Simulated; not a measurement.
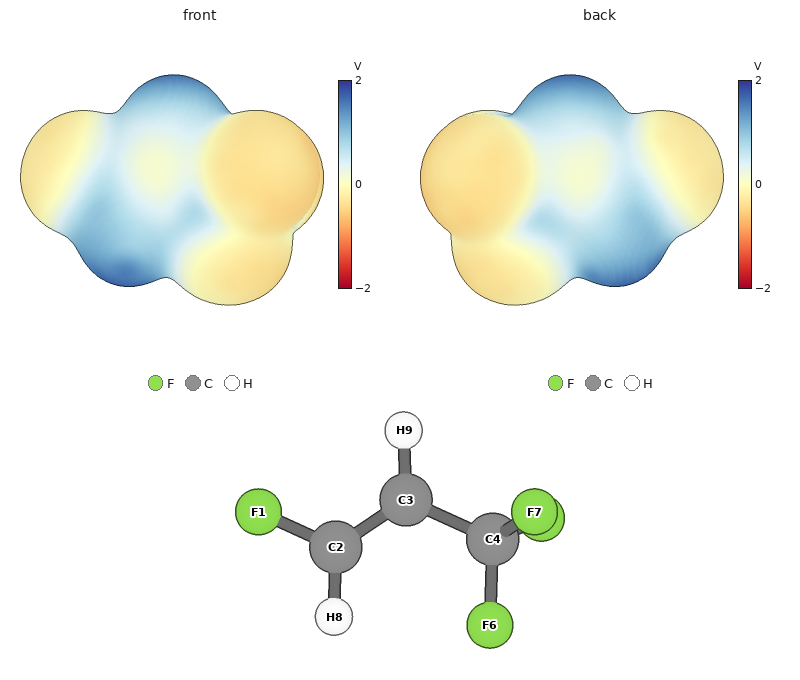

*C3H2F4 (SMILES FC=CC(F)(F)F). The molecular electrostatic potential painted on the density surface at 0.002 e/bohr³, seen from the front and from behind; the colour scale runs from red (negative) to blue (positive). The bare structure is drawn below in the same view.*

Geometry: PBE0-D4/def2-TZVP.

These are results of RKS PBE0-D4/def2-TZVPP, not measurements.

```xyz
9

F    -2.0375    1.5296   -0.2352
C    -1.2229    0.5496    0.1296
C     0.0049    0.4611   -0.3430
C     0.9190   -0.6362    0.0646
F     1.3141   -1.3583   -0.9940
F     0.3554   -1.4819    0.9360
F     2.0315   -0.1548    0.6378
H    -1.6742   -0.1385    0.8342
H     0.3982    1.1831   -1.0471
```

Describe the electrostatic potential map.

The most negative region (about −0.5 V, or −12 kcal/mol for a unit charge) lies over F5 and F7, the most positive (about +1.7 V, or +39 kcal/mol for a unit charge) over H8 and H9.

The PBE0-D4/def2-TZVPP single point behind this (9 atoms in its input) took 5.5 s of wall time on 2 threads (processor not recorded). The command was `dft run in.yaml --threads 2 --pin off --events-out ev --progress --plain --max-ram 31744MiB --backend cpu`. The program was a development build.
